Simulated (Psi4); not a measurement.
## Single-point calculation, with input and output: GaPH$_{3}$F$_{3}$

System: GaPH$_{3}$F$_{3}$.
Method: MP2/def2-QZVPP, RHF (Psi4 1.11).

The geometry was optimised with PBE0/def2-TZVP.

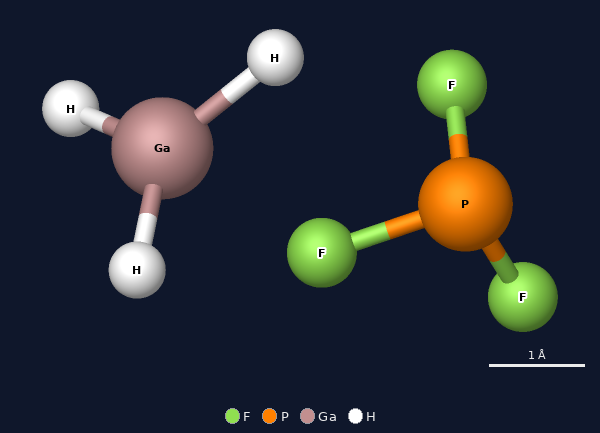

**Figure 1.** The structure as given in the input (ball-and-stick view, seen at a tilt). Sticks mark near contacts.

## The input (f3gah3p.dat)
```
memory 3300 MB

molecule {
  F      1.729921    -1.296114     2.088477
  P      1.431435    -0.199078     1.009258
  F     -0.092205    -0.623543     0.755988
  F      2.040746    -0.943843    -0.225072
  Ga    -1.360536     0.760386    -0.902114
  H     -2.324316     1.387005     0.162643
  H      0.029643     1.453404    -1.173586
  H     -1.798271    -0.453847    -1.787473
  symmetry c1
}

set scf_type df
set num_frozen_docc 17

e_tot = energy("mp2/def2-QZVPP")
print_variables()
```

Run on 2 threads of Intel Xeon @ 2.50GHz (Skylake/Cascade Lake), 189 GiB of memory available, shared host.

Launched with:
```bash
psi4 -n 2 f3gah3p.dat f3gah3p.out
```

## What the program printed
```
Psi4 1.11 release

   => Loading Basis Set <=

    Name: DEF2-QZVPP
    Role: ORBITAL
    Keyword: BASIS

         ---------------------------------------------------------
                                   SCF
                              RHF Reference
                        2 Threads,   3147 MiB Core
         ---------------------------------------------------------

  ==> Geometry <==

    Molecular point group: c1
    Full point group: C1

    Geometry (in Angstrom), charge = 0, multiplicity = 1:

       Center              X                  Y                   Z               Mass
    ------------   -----------------  -----------------  -----------------  -----------------
         F            1.627861609780    -1.260140293043     1.988264636024    18.998403162730
         P            1.329375609780    -0.163104293043     0.909045636024    30.973761998420
         F           -0.194264390220    -0.587569293043     0.655775636024    18.998403162730
         F            1.938686609780    -0.907869293043    -0.325284363976    18.998403162730
         GA          -1.462595390220     0.796359706957    -1.002326363976    68.925573500000
         H           -2.426375390220     1.422978706957     0.062430636024     1.007825032230
         H           -0.072416390220     1.489377706957    -1.273798363976     1.007825032230
         H           -1.900330390220    -0.417873293043    -1.887685363976     1.007825032230

  Running in c1 symmetry.

  Rotational constants: A =      0.22957  B =      0.02987  C =      0.02791 [cm^-1]
  Rotational constants: A =   6882.18764  B =    895.43353  C =    836.59404 [MHz]
  Nuclear repulsion =  437.820697667934667

  Charge       = 0
  Multiplicity = 1
  Electrons    = 76
  Nalpha       = 38
  Nbeta        = 38

  ==> Algorithm <==

  SCF Algorithm Type is DF.
  DIIS enabled.
  MOM disabled.
  Fractional occupation disabled.
  Guess Type is SAD.
  Energy threshold   = 1.00e-08
  Density threshold  = 1.00e-08
  Integral threshold = 1.00e-12

  ==> Primary Basis <==

  Basis Set: DEF2-QZVPP
    Blend: DEF2-QZVPP
    Number of shells: 130
    Number of basis functions: 420
    Number of Cartesian functions: 518
    Spherical Harmonics?: true
    Max angular momentum: 4

   => Loading Basis Set <=

    Name: (DEF2-QZVPP AUX)
    Role: JKFIT
    Keyword: DF_BASIS_SCF

  ==> Integral Setup <==

  DFHelper Memory: AOs need 0.792 GiB; user supplied 2.305 GiB.
  SCF_SUBTYPE=INCORE selected. In-core MEM_DF algorithm will be used.
  Using in-core AOs.

  ==> MemDFJK: Density-Fitted J/K Matrices <==

    J tasked:                   Yes
    K tasked:                   Yes
    wK tasked:                   No
    Memory [MiB]:              2360
    Algorithm:                 Core
    Schwarz Cutoff:           1E-12
    Mask sparsity (%):      16.7766
    Fitting Condition:        1E-10

   => Auxiliary Basis Set <=

  Basis Set: (DEF2-QZVPP AUX)
    Blend: DEF2-UNIVERSAL-JKFIT
    Number of shells: 191
    Number of basis functions: 679
    Number of Cartesian functions: 865
    Spherical Harmonics?: true
    Max angular momentum: 5

  Minimum eigenvalue in the overlap matrix is 2.5797612268E-04.
  Reciprocal condition number of the overlap matrix is 3.8210934562E-05.
    Using symmetric orthogonalization.

  ==> Pre-Iterations <==

  SCF Guess: Superposition of Atomic Densities via on-the-fly atomic UHF (no occupation information).

   -------------------------
    Irrep   Nso     Nmo
   -------------------------
     A        420     420
   -------------------------
    Total     420     420
   -------------------------

  ==> Iterations <==

                           Total Energy        Delta E     RMS |[F,P]|

   @DF-RHF iter SAD: -2559.46704954819597   -2.55947e+03   0.00000e+00
   @DF-RHF iter   1: -2562.25143978730330   -2.78439e+00   8.42198e-03 ADIIS/DIIS
   @DF-RHF iter   2: -2547.00563599404450    1.52458e+01   2.08457e-02 ADIIS/DIIS
   @DF-RHF iter   3: -2564.26231826421918   -1.72567e+01   9.19399e-04 ADIIS/DIIS
   @DF-RHF iter   4: -2564.34278196119749   -8.04637e-02   2.89906e-04 ADIIS/DIIS
   @DF-RHF iter   5: -2564.34723502176939   -4.45306e-03   1.00375e-04 ADIIS/DIIS
   @DF-RHF iter   6: -2564.34792415351876   -6.89132e-04   2.87032e-05 DIIS
   @DF-RHF iter   7: -2564.34801370594732   -8.95524e-05   7.61517e-06 DIIS
   @DF-RHF iter   8: -2564.34802173622347   -8.03028e-06   2.24046e-06 DIIS
   @DF-RHF iter   9: -2564.34802302635444   -1.29013e-06   9.45482e-07 DIIS
   @DF-RHF iter  10: -2564.34802316456990   -1.38215e-07   3.75099e-07 DIIS
   @DF-RHF iter  11: -2564.34802318458787   -2.00180e-08   6.92938e-08 DIIS
   @DF-RHF iter  12: -2564.34802318563652   -1.04865e-09   1.70281e-08 DIIS
   @DF-RHF iter  13: -2564.34802318568882   -5.22959e-11   4.12502e-09 DIIS
  Energy and wave function converged.

  ==> Post-Iterations <==

    Orbital Energies [Eh]
    ---------------------

    Doubly Occupied:

       1A   -378.806000     2A    -80.138933     3A    -48.158082
       4A    -42.487177     5A    -42.483900     6A    -42.483761
       7A    -26.364518     8A    -26.354291     9A    -26.353353
      10A     -7.661644    11A     -6.386030    12A     -5.554998
      13A     -5.554925    14A     -5.552680    15A     -4.482117
      16A     -4.475574    17A     -4.475350    18A     -1.707700
      19A     -1.657166    20A     -1.652214    21A     -1.196128
      22A     -1.190822    23A     -1.190430    24A     -1.185071
      25A     -1.184653    26A     -0.937286    27A     -0.811990
      28A     -0.807786    29A     -0.786375    30A     -0.747486
      31A     -0.742390    32A     -0.705449    33A     -0.697785
      34A     -0.686110    35A     -0.586744    36A     -0.483239
      37A     -0.425232    38A     -0.424918

    Virtual:

      39A      0.050856    40A      0.092836    41A      0.101998
      42A      0.111854    43A      0.117020    44A      0.145317
      45A      0.176022    46A      0.191131    47A      0.201605
      48A      0.211923    49A      0.220713    50A      0.237713
      51A      0.272652    52A      0.301038    53A      0.306257
      54A      0.331928    55A      0.341541    56A      0.353529
      57A      0.369866    58A      0.383147    59A      0.392672
      60A      0.406240    61A      0.428442    62A      0.429610
      63A      0.461297    64A      0.479579    65A      0.490776
      66A      0.505654    67A      0.517172    68A      0.538029
      69A      0.553174    70A      0.570497    71A      0.588421
      72A      0.607986    73A      0.630517    74A      0.646442
      75A      0.663999    76A      0.691459    77A      0.712392
      78A      0.728452    79A      0.735196    80A      0.748919
      81A      0.776418    82A      0.792902    83A      0.806367
      84A      0.836108    85A      0.854484    86A      0.901880
      87A      0.913231    88A      0.921032    89A      0.933152
      90A      0.954691    91A      0.971053    92A      0.983570
      93A      0.998290    94A      1.015710    95A      1.043993
      96A      1.051269    97A      1.063663    98A      1.070559
      99A      1.076563   100A      1.078644   101A      1.099064
     102A      1.104966   103A      1.118676   104A      1.125774
     105A      1.165798   106A      1.177463   107A      1.224386
     108A      1.259492   109A      1.294038   110A      1.309478
     111A      1.333566   112A      1.337393   113A      1.396509
     114A      1.418631   115A      1.439820   116A      1.478260
     117A      1.488625   118A      1.512727   119A      1.609971
     120A      1.631325   121A      1.645564   122A      1.663097
     123A      1.671361   124A      1.758530   125A      1.799569
     126A      1.819230   127A      1.822437   128A      1.828705
     129A      1.877515   130A      1.900026   131A      1.905777
     132A      1.908136   133A      1.923567   134A      1.937414
     135A      1.950849   136A      1.955916   137A      1.959571
     138A      1.967411   139A      1.993783   140A      2.001225
     141A      2.008387   142A      2.030795   143A      2.039991
     144A      2.047167   145A      2.055666   146A      2.109568
     147A      2.122919   148A      2.142691   149A      2.174607
     150A      2.214035   151A      2.216583   152A      2.243748
     153A      2.250118   154A      2.282801   155A      2.302179
     156A      2.311772   157A      2.338614   158A      2.360759
     159A      2.420384   160A      2.430563   161A      2.487235
     162A      2.502192   163A      2.574746   164A      2.599578
     165A      2.635860   166A      2.666847   167A      2.703073
     168A      2.737019   169A      2.746882   170A      2.758664
     171A      2.810768   172A      2.813922   173A      2.834801
     174A      2.835658   175A      2.843353   176A      2.851613
     177A      2.867203   178A      2.875792   179A      2.895788
     180A      2.906008   181A      2.929804   182A      2.949767
     183A      2.951680   184A      2.979992   185A      3.013647
     186A      3.072505   187A      3.109579   188A      3.120180
     189A      3.147452   190A      3.208746   191A      3.220984
     192A      3.239189   193A      3.248627   194A      3.262224
     195A      3.268666   196A      3.316644   197A      3.320891
     198A      3.331328   199A      3.340521   200A      3.362434
     201A      3.390170   202A      3.424109   203A      3.490259
     204A      3.546953   205A      3.569261   206A      3.607949
     207A      3.626917   208A      3.650273   209A      3.660411
     210A      3.758252   211A      3.809509   212A      3.832467
     213A      4.000958   214A      4.041556   215A      4.169126
     216A      4.491025   217A      4.500540   218A      4.511020
     219A      4.529942   220A      4.541746   221A      4.549604
     222A      4.610823   223A      4.745163   224A      4.752155
     225A      4.763390   226A      4.830269   227A      4.859287
     228A      4.901774   229A      4.917029   230A      5.035147
     231A      5.068830   232A      5.165361   233A      5.197801
     234A      5.248205   235A      5.392061   236A      5.453197
     237A      5.470966   238A      5.494006   239A      5.510860
     240A      5.522655   241A      5.645773   242A      5.662233
     243A      5.743424   244A      5.762765   245A      5.831312
     246A      5.841953   247A      5.854494   248A      5.910783
     249A      6.013595   250A      6.051161   251A      6.127859
     252A      6.138591   253A      6.141282   254A      6.144899
     255A      6.175111   256A      6.184866   257A      6.197842
     258A      6.209057   259A      6.216040   260A      6.223223
     261A      6.249511   262A      6.254066   263A      6.287489
     264A      6.313850   265A      6.318597   266A      6.349289
     267A      6.382003   268A      6.462431   269A      6.469125
     270A      6.488924   271A      6.520611   272A      6.524289
     273A      6.587814   274A      6.651637   275A      6.659761
     276A      6.664275   277A      6.709886   278A      6.732205
     279A      6.806533   280A      6.876867   281A      6.880716
     282A      6.885077   283A      6.896686   284A      6.947513
     285A      6.960533   286A      6.982972   287A      6.989435
     288A      7.009632   289A      7.076074   290A      7.134238
     291A      7.270043   292A      7.280991   293A      7.418041
     294A      7.441614   295A      7.564844   296A      7.575896
     297A      7.664725   298A      7.707197   299A      7.733714
     300A      7.783653   301A      7.834667   302A      7.851432
     303A      8.197504   304A      8.219314   305A      8.257318
     306A      8.260896   307A      8.321185   308A      8.388119
     309A      8.398192   310A      8.401076   311A      8.410581
     312A      8.462939   313A      8.482908   314A      8.518722
     315A      8.527577   316A      8.577210   317A      8.931093
     318A      8.945003   319A      8.969778   320A      8.973190
     321A      8.979287   322A      9.122742   323A      9.249001
     324A      9.380071   325A      9.393737   326A      9.428406
     327A      9.438086   328A      9.446272   329A     11.903921
     330A     11.910027   331A     11.912463   332A     11.921564
     333A     11.923830   334A     11.927873   335A     11.932119
     336A     11.933361   337A     11.934967   338A     11.945049
     339A     11.945490   340A     11.945627   341A     11.947147
     342A     11.975247   343A     11.990022   344A     11.996651
     345A     12.021433   346A     12.032365   347A     12.044706
     348A     12.049314   349A     12.055136   350A     12.134129
     351A     12.150614   352A     12.184972   353A     12.218262
     354A     12.237518   355A     12.251061   356A     15.223010
     357A     15.225046   358A     15.229740   359A     15.237004
     360A     15.241765   361A     15.245398   362A     15.281663
     363A     15.340403   364A     15.356349   365A     15.408155
     366A     15.434826   367A     15.443960   368A     15.550454
     369A     15.555910   370A     15.595419   371A     15.654418
     372A     15.680087   373A     15.724423   374A     15.737359
     375A     15.774025   376A     15.792337   377A     16.408625
     378A     16.518538   379A     16.536716   380A     16.547333
     381A     16.561320   382A     16.635516   383A     16.666136
     384A     16.679542   385A     16.750724   386A     16.847723
     387A     16.859847   388A     16.907868   389A     16.980649
     390A     17.116405   391A     17.146161   392A     17.260395
     393A     17.283278   394A     17.324773   395A     17.335322
     396A     18.988683   397A     19.442052   398A     19.479703
     399A     21.306868   400A     22.575355   401A     22.585342
     402A     22.603687   403A     22.608665   404A     22.620188
     405A     22.716562   406A     22.820631   407A     55.694915
     408A     55.719833   409A     55.752839   410A     56.174853
     411A     72.094838   412A    181.604923   413A    185.026036
     414A    185.052453   415A    186.091362   416A    288.954452
     417A    288.984916   418A    289.028740   419A    385.778488
     420A   1135.445471

    Final Occupation by Irrep:
              A
    DOCC [    38 ]
    NA   [    38 ]
    NB   [    38 ]

  @DF-RHF Final Energy: -2564.34802318568882

   => Energetics <=

    Nuclear Repulsion Energy =            437.8206976679346667
    One-Electron Energy =               -4449.1768311322312002
    Two-Electron Energy =                1447.0081102786077736
    Total Energy =                      -2564.3480231856883620

Computation Completed

Properties will be evaluated at   0.000000,   0.000000,   0.000000 [a0]

Properties computed using the SCF density matrix

 Multipole Moments:

 ------------------------------------------------------------------------------------
     Multipole            Electronic (a.u.)      Nuclear  (a.u.)        Total (a.u.)
 ------------------------------------------------------------------------------------

 L = 1.  Multiply by 2.5417464519 to convert [e a0] to [Debye]
 Dipole X            :         -0.6833531            1.0423906            0.3590375
 Dipole Y            :          0.4272760           -0.1230973            0.3041788
 Dipole Z            :         -0.3725988            0.6298785            0.2572797
 Magnitude           :                                                    0.5363073

 ------------------------------------------------------------------------------------

	total time  =         19 seconds =       0.32 minutes

  //>>>>>>>>>>>>>>>>>>>>>>>>>>>>>>>>>>>//
  //               DFMP2               //
  //<<<<<<<<<<<<<<<<<<<<<<<<<<<<<<<<<<<//

   => Loading Basis Set <=

    Name: (DEF2-QZVPP AUX)
    Role: RIFIT
    Keyword: DF_BASIS_MP2

	 --------------------------------------------------------
	                          DF-MP2
	      2nd-Order Density-Fitted Moller-Plesset Theory
	              RMP2 Wavefunction,   2 Threads

	 --------------------------------------------------------

   => Auxiliary Basis Set <=

  Basis Set: (DEF2-QZVPP AUX)
    Blend: DEF2-QZVPP-RI
    Number of shells: 246
    Number of basis functions: 1056
    Number of Cartesian functions: 1451
    Spherical Harmonics?: true
    Max angular momentum: 6

	 --------------------------------------------------------
	                 NBF =   420, NAUX =  1056
	 --------------------------------------------------------
	   CLASS    FOCC     OCC    AOCC    AVIR     VIR    FVIR
	   PAIRS      17      38      21     382     382       0
	 --------------------------------------------------------

	-----------------------------------------------------------
	 ==================> DF-MP2 Energies <====================
	-----------------------------------------------------------
	 Reference Energy          =   -2564.3480231856888167 [Eh]
	 Singles Energy            =      -0.0000000000000000 [Eh]
	 Same-Spin Energy          =      -0.4060518551434358 [Eh]
	 Opposite-Spin Energy      =      -1.0654187553306478 [Eh]
	 Correlation Energy        =      -1.4714706104740836 [Eh]
	 Total Energy              =   -2565.8194937961629876 [Eh]
	-----------------------------------------------------------
	 ================> DF-SCS-MP2 Energies <==================
	-----------------------------------------------------------
	 SCS Same-Spin Scale       =       0.3333333333333333 [-]
	 SCS Opposite-Spin Scale   =       1.2000000000000000 [-]
	 SCS Same-Spin Energy      =      -0.1353506183811453 [Eh]
	 SCS Opposite-Spin Energy  =      -1.2785025063967772 [Eh]
	 SCS Correlation Energy    =      -1.4138531247779225 [Eh]
	 SCS Total Energy          =   -2565.7618763104669597 [Eh]
	-----------------------------------------------------------

	total time  =         11 seconds =       0.18 minutes

  Variable Map:
  ----------------------------------------------------------------------------
  "CURRENT CORRELATION ENERGY"           =>      -1.471470610474
  "CURRENT ENERGY"                       =>   -2565.819493796163
  "CURRENT REFERENCE ENERGY"             =>   -2564.348023185689
  "CUSTOM SCS-MP2 CORRELATION ENERGY"    =>      -1.413853124778
  "CUSTOM SCS-MP2 TOTAL ENERGY"          =>   -2565.761876310467
  "DD SOLVATION ENERGY"                  =>       0.000000000000
  "HF KINETIC ENERGY"                    =>    2564.144429717573
  "HF POTENTIAL ENERGY"                  =>   -5128.492452903261
  "HF TOTAL ENERGY"                      =>   -2564.348023185688
  "HF VIRIAL RATIO"                      =>       2.000079400156
  "MP2 CORRELATION ENERGY"               =>      -1.471470610474
  "MP2 DOUBLES ENERGY"                   =>      -1.471470610474
  "MP2 OPPOSITE-SPIN CORRELATION ENERGY" =>      -1.065418755331
  "MP2 SAME-SPIN CORRELATION ENERGY"     =>      -0.406051855143
  "MP2 SINGLES ENERGY"                   =>      -0.000000000000
  "MP2 TOTAL ENERGY"                     =>   -2565.819493796163
  "NUCLEAR REPULSION ENERGY"             =>     437.820697667935
  "ONE-ELECTRON ENERGY"                  =>   -4449.176831132231
  "PCM POLARIZATION ENERGY"              =>       0.000000000000
  "PE ENERGY"                            =>       0.000000000000
  "SCF ITERATION ENERGY"                 =>   -2564.348023185689
  "SCF ITERATIONS"                       =>      13.000000000000
  "SCF TOTAL ENERGY"                     =>   -2564.348023185689
  "SCS-MP2 CORRELATION ENERGY"           =>      -1.413853124778
  "SCS-MP2 TOTAL ENERGY"                 =>   -2565.761876310467
  "TWO-ELECTRON ENERGY"                  =>    1447.008110278608

  Array Variable Map:
  ----------------------------------------------------------------------------
  "CURRENT DIPOLE"                       =>       0.359037530284 ... 0.257279715135 1 by 3
  "SCF DIPOLE"                           =>       0.359037530284 ... 0.257279715135 1 by 3
  "SCF TOTAL ENERGIES"                   =>   -2559.467049548196 ... -2564.348023185689 1 by 14

    Psi4 run time: 0:00:29.82
```

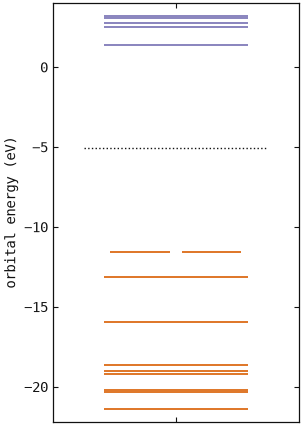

**Figure 2.** Orbital energies near the frontier (SCF reference); the dotted line parts filled from empty levels, and levels within 0.02 eV of each other stand side by side. Highest filled −11.56 eV, lowest empty 1.38 eV, 12.94 eV apart.

## Key numbers

```csv
quantity,value
outcome,converged
total energy,−2565.819494 hartree
SCF energy,−2564.348023 hartree
MP2 energy,−2565.819494 hartree
correlation energy,−1.471471 hartree
basis functions,420
HOMO of the SCF reference,−11.56 eV
LUMO of the SCF reference,1.38 eV
wall time,33 s (CPU time 65 s)
peak memory,1.9 GiB
```
